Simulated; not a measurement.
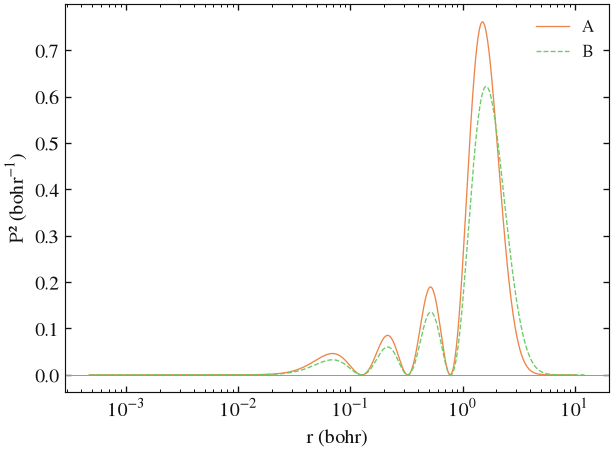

Bh⁺ (Z = 107, 106 electrons) was computed in two configurations: [Rn] 5f13 6d1 7s2 7p4; [Rn] 5f14 6d4 7s1 7p1. Level of theory: scalar-relativistic Kohn-Sham, PBE, spin-unpolarised, spherical densities, point nucleus. Computed with the in-house radial solver.

The plot shows P² of the 6d orbital in both runs (large components where relativistic).

Which curve belongs to which run?

Answer. A is [Rn] 5f13 6d1 7s2 7p4 (⟨r⟩ = 1.76 bohr, eigenvalue −25.2 eV); B is [Rn] 5f14 6d4 7s1 7p1 (⟨r⟩ = 2.01 bohr, eigenvalue −14.6 eV). The orbital is smaller where the other electrons screen the nucleus less.

Timing: of two timed runs behind this, the shorter needed 0.2 s of wall time and the longer 0.23 s, on one thread (processor not recorded).
